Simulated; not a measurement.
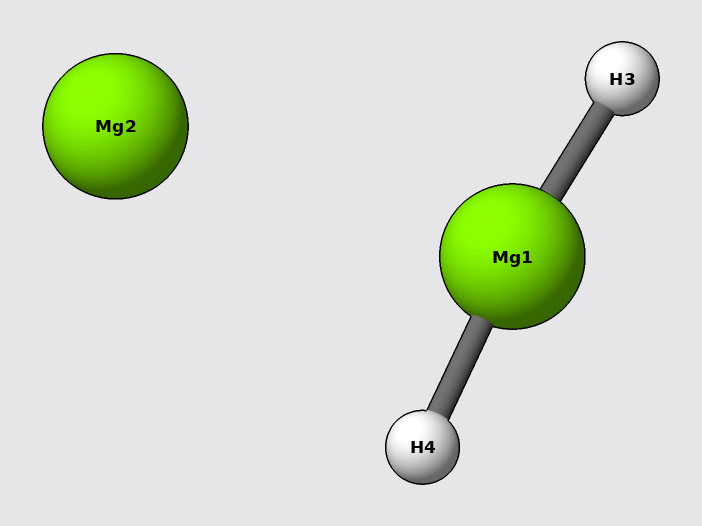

The questions are on Mulliken charges. The geometry was computed by an optimisation with PBE-D4/def2-SVP. No frequency run is at hand to confirm it as a minimum. Level of theory: RKS PBE-D4/def2-SVP.

List the Mulliken charges.

| atom | value (e) |
| --- | --- |
| Mg1 | 0.01 |
| Mg2 | 0.08 |
| H3 | −0.05 |
| H4 | −0.04 |

Mulliken values depend strongly on the basis set and can even reverse the polarity of a bond.

Cost: the run behind this (4 atoms in its input) took 8 s of wall time on 2 threads of Arm Neoverse V1. The host was shared, and the program was a development build.
